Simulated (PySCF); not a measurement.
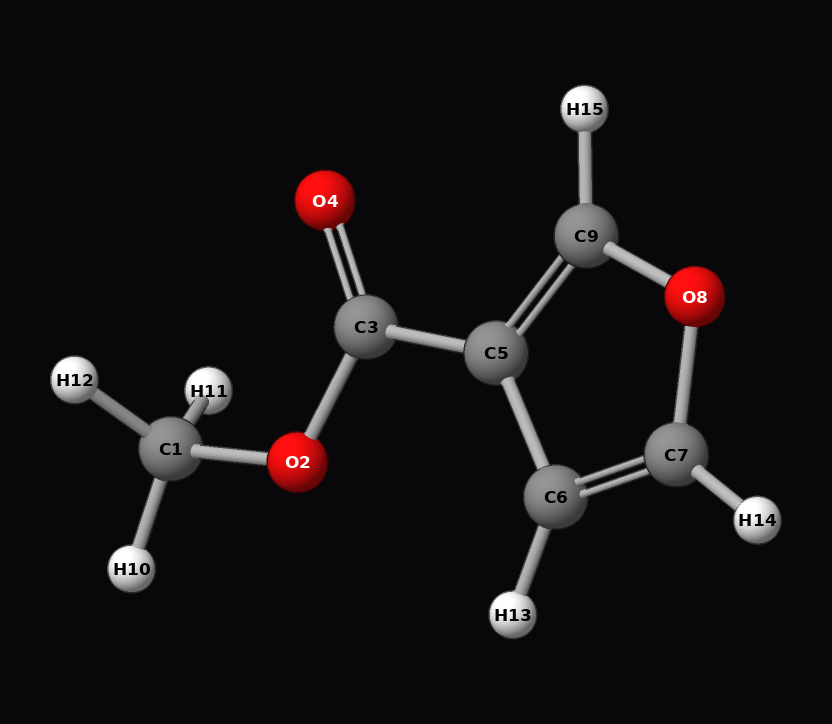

The questions are on isotropic NMR shieldings of the O atoms. The geometry was computed by an optimisation with PBE0-D3(BJ)/def2-SVP. No frequency run is at hand to confirm it as a minimum. Method: GIAO WP04/pcSseg-1 NMR shielding, non-relativistic, IEF-PCM chloroform (PySCF 2.14.0).

List the isotropic NMR shieldings of the O atoms.

| atom | σ (ppm) |
| --- | --- |
| O2 | 131.1 |
| O4 | −59.6 |
| O8 | 21.3 |

Cost: the WP04/pcSseg-1 NMR shielding run behind this (15 atoms in its input) needed 66 s (wall time) on one thread (processor not recorded).
